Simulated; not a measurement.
# AlHCl₂F: nudged elastic band

- system: AlHCl₂F, multiplicity 2
- method: UKS PBE-D4/def2-SVP

One setting was made poor on purpose. It belongs to a series of runs on one base structure; here: band between the two ends.

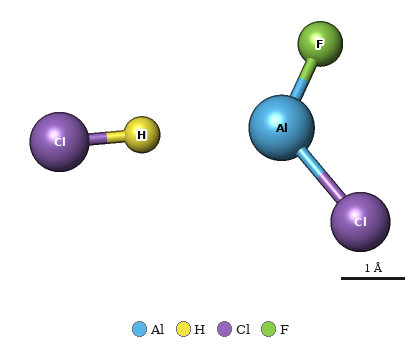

*The input geometry (ball-and-stick view, seen at a tilt). Sticks mark near contacts.*

Bond lengths as drawn: Al–Cl 2.11 Å, Al–F 1.68 Å and Cl–H 1.34 Å.

## The input
```yaml
crystal:
  periodic: [false, false, false]
  atoms:
    - { symbol: Al, position_ang: [0.051249, 0.0, -0.132015] }
    - { symbol: H, position_ang: [-0.026334, 0.0, 2.126906] }
    - { symbol: Cl, position_ang: [1.876929, 0.0, -1.194846] }
    - { symbol: F, position_ang: [-1.420222, 0.0, -0.934736] }
    - { symbol: Cl, position_ang: [-0.01392, 0.0, 3.464691] }
magnetization:
  spin_polarized: true
  initial_magnetization: 1
basis:
  gaussian: { orbitals: def2-SVP }
hamiltonian:
  xc: pbe
  dispersion: d4
neb:
  order_check: false
  images: 1
  f_tol: 0.05
  max_iterations: 60
  climbing: false
  final_atoms:
    - { symbol: Al, position_ang: [-0.06011059, 0.0, -0.13461976] }
    - { symbol: H, position_ang: [-0.20203049, 0.0, 2.14931601] }
    - { symbol: Cl, position_ang: [1.87734581, 0.0, -0.97185] }
    - { symbol: F, position_ang: [-1.42703535, 0.0, -1.10710348] }
    - { symbol: Cl, position_ang: [0.27953262, 0.0, 3.39425723] }
  initial_path:
    images:
      - { positions_ang: [[0.051249, 0.0, -0.132015], [-0.026334, 0.0, 2.126906], [1.876929, 0.0, -1.194846], [-1.420222, 0.0, -0.934736], [-0.01392, 0.0, 3.464691]] }
      - { positions_ang: [[0.00152974, 0.0, -0.00021301], [-0.0026259, 0.0, 1.80978222], [1.93528461, 0.0, -1.11077616], [-1.46002634, 0.0, -0.84857088], [-0.00646011, 0.0, 3.47977782]] }
      - { positions_ang: [[-0.06011059, 0.0, -0.13461976], [-0.20203049, 0.0, 2.14931601], [1.87734581, 0.0, -0.97185], [-1.42703535, 0.0, -1.10710348], [0.27953262, 0.0, 3.39425723]] }
```

Launch command:
```bash
dft run input.yaml --threads 2 --pin off --max-ram 3072MiB --backend cpu --events-out ev --progress --plain --runs-dir out
```

## Output
```
Engine: dft, aarch64-unknown-linux-gnu
Functional definition: PBE
  parameter kappa = 0.804
  parameter beta = 0.06672455060314922
  exchange = pbe_x(kappa = kappa, mu = beta*pi^2/3)
  correlation = pbe_c(beta = beta)
789 factors; their error is unknown
mean field evaluation 1: about -34346.4710 eV, gradient 2.8e1 eV
mean field evaluation 2: about -34312.2527 eV, gradient 1.0e2 eV
mean field evaluation 4: about -34349.1532 eV, gradient 6.1e0 eV
mean field evaluation 8: about -34349.2973 eV, gradient 4.7e-2 eV
mean field evaluation 16: about -34349.2973 eV, gradient 1.8e-5 eV
mean field -34349.29727415 eV, -1262.3133920351 hartree, gradient 1.8e-5 eV, S^2 0.751600; 0 other end points of the search recorded, 0 dependent functions left out
the calculation of the forces begins
reference -34349.29731167 eV, -1262.3133934140 hartree; 29, 28 occupied and 44, 45 virtual orbitals, 789 factors
789 factors; their error is unknown
mean field evaluation 32: about -34349.2968 eV, gradient 2.1e-5 eV
mean field -34349.29677746 eV, -1262.3133737821 hartree, gradient 2.1e-5 eV, S^2 0.751605; 0 other end points of the search recorded, 0 dependent functions left out
the calculation of the forces begins
reference -34349.29681504 eV, -1262.3133751630 hartree; 29, 28 occupied and 44, 45 virtual orbitals, 789 factors
NEB end point (image 0): max|allowed force component| = 2.783e-2 eV/Å (the criterion of neb.relax_end_points is 1.000e-2)
NEB end point (image 2): max|allowed force component| = 1.361e-2 eV/Å (the criterion of neb.relax_end_points is 1.000e-2)
789 factors; their error is unknown
mean field evaluation 64: about -34347.0564 eV, gradient 5.3e-2 eV
mean field -34348.88145493 eV, -1262.2981109604 hartree, gradient 5.9e-6 eV, S^2 0.752382; 4 other end points of the search recorded, 0 dependent functions left out
the calculation of the forces begins
reference -34348.88149001 eV, -1262.2981122497 hartree; 29, 28 occupied and 44, 45 virtual orbitals, 789 factors
NEB iter   1: max|band force component| = 1.426e0 eV/Å  barrier→ = 0.4215 eV  barrier← = 0.4239 eV  Δτ_max = 0.1997 Å  (192 SCF iters)
these checks for a lower state are left out or cut short: starts, cluster_reference, orbital_swaps, neighbouring_geometries, increment
789 factors; their error is unknown
mean field -34349.10793179 eV, -1262.3064338318 hartree, gradient 1.8e-5 eV, S^2 0.752010; 0 other end points of the search recorded, 0 dependent functions left out
the calculation of the forces begins
reference -34349.10796674 eV, -1262.3064351161 hartree; 29, 28 occupied and 44, 45 virtual orbitals, 789 factors
NEB iter   2: max|band force component| = 1.095e0 eV/Å  barrier→ = 0.1936 eV  barrier← = 0.1960 eV  Δτ_max = 0.0892 Å  (35 SCF iters)
these checks for a lower state are left out or cut short: starts, cluster_reference, orbital_swaps, neighbouring_geometries, increment
789 factors; their error is unknown
mean field -34349.18387657 eV, -1262.3092247509 hartree, gradient 2.1e-5 eV, S^2 0.751871; 0 other end points of the search recorded, 0 dependent functions left out
the calculation of the forces begins
reference -34349.18391203 eV, -1262.3092260539 hartree; 29, 28 occupied and 44, 45 virtual orbitals, 789 factors
NEB iter   3: max|band force component| = 5.960e-1 eV/Å  barrier→ = 0.1142 eV  barrier← = 0.1165 eV  Δτ_max = 0.1382 Å  (30 SCF iters)
these checks for a lower state are left out or cut short: starts, cluster_reference, orbital_swaps, neighbouring_geometries, increment
789 factors; their error is unknown
mean field evaluation 96: about -34349.1906 eV, gradient 4.3e0 eV
mean field -34349.25811842 eV, -1262.3119530887 hartree, gradient 2.5e-5 eV, S^2 0.751764; 0 other end points of the search recorded, 0 dependent functions left out
the calculation of the forces begins
reference -34349.25815498 eV, -1262.3119544322 hartree; 29, 28 occupied and 44, 45 virtual orbitals, 789 factors
NEB iter   4: max|band force component| = 5.089e-1 eV/Å  barrier→ = 0.0351 eV  barrier← = 0.0375 eV  Δτ_max = 0.0508 Å  (31 SCF iters)
these checks for a lower state are left out or cut short: starts, cluster_reference, orbital_swaps, neighbouring_geometries, increment
789 factors; their error is unknown
mean field -34349.28156571 eV, -1262.3128147607 hartree, gradient 8.2e-5 eV, S^2 0.751727; 0 other end points of the search recorded, 0 dependent functions left out
the calculation of the forces begins
reference -34349.28160242 eV, -1262.3128161097 hartree; 29, 28 occupied and 44, 45 virtual orbitals, 789 factors
NEB iter   5: max|band force component| = 2.109e-1 eV/Å  barrier→ = 0.0130 eV  barrier← = 0.0153 eV  Δτ_max = 0.1147 Å  (29 SCF iters)
these checks for a lower state are left out or cut short: starts, cluster_reference, orbital_swaps, neighbouring_geometries, increment
789 factors; their error is unknown
mean field -34349.26953744 eV, -1262.3123727298 hartree, gradient 1.5e-5 eV, S^2 0.751615; 0 other end points of the search recorded, 0 dependent functions left out
the calculation of the forces begins
reference -34349.26957467 eV, -1262.3123740979 hartree; 29, 28 occupied and 44, 45 virtual orbitals, 789 factors
NEB iter   6: max|band force component| = 1.130e0 eV/Å  barrier→ = 0.0258 eV  barrier← = 0.0281 eV  Δτ_max = 0.0459 Å  (29 SCF iters)
these checks for a lower state are left out or cut short: starts, cluster_reference, orbital_swaps, neighbouring_geometries, increment
789 factors; their error is unknown
mean field -34349.29442248 eV, -1262.3132872380 hartree, gradient 8.2e-5 eV, S^2 0.751632; 0 other end points of the search recorded, 0 dependent functions left out
the calculation of the forces begins
reference -34349.29445968 eV, -1262.3132886053 hartree; 29, 28 occupied and 44, 45 virtual orbitals, 789 factors
NEB iter   7: max|band force component| = 2.272e-1 eV/Å  barrier→ = 0.0019 eV  barrier← = 0.0042 eV  Δτ_max = 0.0123 Å  (28 SCF iters)
these checks for a lower state are left out or cut short: starts, cluster_reference, orbital_swaps, neighbouring_geometries, increment
789 factors; their error is unknown
mean field evaluation 128: about -34349.2965 eV, gradient 7.1e-5 eV
mean field -34349.29646010 eV, -1262.3133621194 hartree, gradient 7.1e-5 eV, S^2 0.751625; 0 other end points of the search recorded, 0 dependent functions left out
the calculation of the forces begins
reference -34349.29649733 eV, -1262.3133634875 hartree; 29, 28 occupied and 44, 45 virtual orbitals, 789 factors
NEB iter   8: max|band force component| = 1.006e-1 eV/Å  barrier→ = 0.0000 eV  barrier← = 0.0024 eV  Δτ_max = 0.0086 Å  (27 SCF iters)
these checks for a lower state are left out or cut short: starts, cluster_reference, orbital_swaps, neighbouring_geometries, increment
789 factors; their error is unknown
mean field -34349.29697717 eV, -1262.3133811212 hartree, gradient 6.9e-5 eV, S^2 0.751612; 0 other end points of the search recorded, 0 dependent functions left out
the calculation of the forces begins
reference -34349.29701447 eV, -1262.3133824921 hartree; 29, 28 occupied and 44, 45 virtual orbitals, 789 factors
789 factors; their error is unknown
mean field -34349.29697717 eV, -1262.3133811212 hartree, gradient 6.9e-5 eV, S^2 0.751612; 1 other end points of the search recorded, 0 dependent functions left out
the calculation of the forces begins
reference -34349.29701447 eV, -1262.3133824921 hartree; 29, 28 occupied and 44, 45 virtual orbitals, 789 factors
NEB iter   9: max|band force component| = 3.632e-2 eV/Å  barrier→ = 0.0000 eV  barrier← = 0.0024 eV  Δτ_max = 0.0000 Å  (58 SCF iters)
```

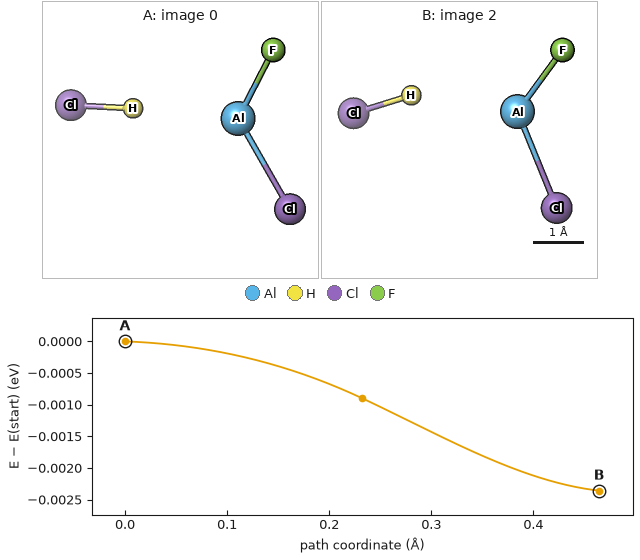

*Images of the last band (counted from 0; ball-and-stick, seen at an oblique angle) above the energy along the path; the line is a cubic interpolation that uses the forces.*

No image lies above both ends; the end is 0.002 eV below the start. The path is 0.46 Å long. The band converged in 9 iterations.

```
Total energy: -34349.40154683 eV, -1262.3172239853 hartree
Atom 0 at     0.051249     0.000000    -0.132015 Å, force     0.027833     0.000000     0.004923 eV/Å
Atom 1 at    -0.026334     0.000000     2.126906 Å, force     0.000852     0.000000     0.010998 eV/Å
Atom 2 at     1.876929     0.000000    -1.194846 Å, force    -0.013745    -0.000000     0.004915 eV/Å
Atom 3 at    -1.420222     0.000000    -0.934736 Å, force    -0.014545    -0.000000    -0.012307 eV/Å
Atom 4 at    -0.013920     0.000000     3.464691 Å, force    -0.000396    -0.000000    -0.008530 eV/Å
Dipole moment:     0.073482    -0.000000    -0.109927 e Å
this run last wrote the band of iteration 9 to [file]
```

## The last band as extended XYZ (Å, eV, eV/Å)
```
5
Properties=species:S:1:pos:R:3:forces:R:3 image=0 energy=-34349.40151
Al    0.0512    0.0000   -0.1320    0.0278   0.0000   0.0049
H    -0.0263    0.0000    2.1269    0.0009   0.0000   0.0110
Cl    1.8769    0.0000   -1.1948   -0.0137   0.0000   0.0049
F    -1.4202    0.0000   -0.9347   -0.0145   0.0000  -0.0123
Cl   -0.0139    0.0000    3.4647   -0.0004   0.0000  -0.0085
5
Properties=species:S:1:pos:R:3:forces:R:3 image=1 energy=-34349.40241
Al   -0.0027    0.0000   -0.1277    0.0345   0.0000  -0.0058
H    -0.1210    0.0000    2.1223   -0.0047   0.0000   0.0006
Cl    1.8815    0.0000   -1.0821   -0.0126   0.0000   0.0106
F    -1.4228    0.0000   -1.0183   -0.0236   0.0000  -0.0168
Cl    0.1328    0.0000    3.4358    0.0064   0.0000   0.0114
5
Properties=species:S:1:pos:R:3:forces:R:3 image=2 energy=-34349.40387
Al   -0.0601    0.0000   -0.1346   -0.0070   0.0000   0.0136
H    -0.2020    0.0000    2.1493    0.0004   0.0000   0.0001
Cl    1.8773    0.0000   -0.9718    0.0072   0.0000  -0.0058
F    -1.4270    0.0000   -1.1071   -0.0014   0.0000  -0.0076
Cl    0.2795    0.0000    3.3943    0.0008   0.0000  -0.0003
```

## Summary

| quantity | value |
| --- | --- |
| outcome | converged |
| highest image above the start | 0.000 eV |
| highest image above the end | 0.002 eV |
| hardware | 2 threads of Arm Neoverse V1, 24 GiB of memory available, shared host |
| wall time | 21 s (CPU time 41 s) |
| peak memory | 0.15 GiB |

A deliberately poor setting: few images. Whether the highest image is a saddle point, and of what order, was not checked.
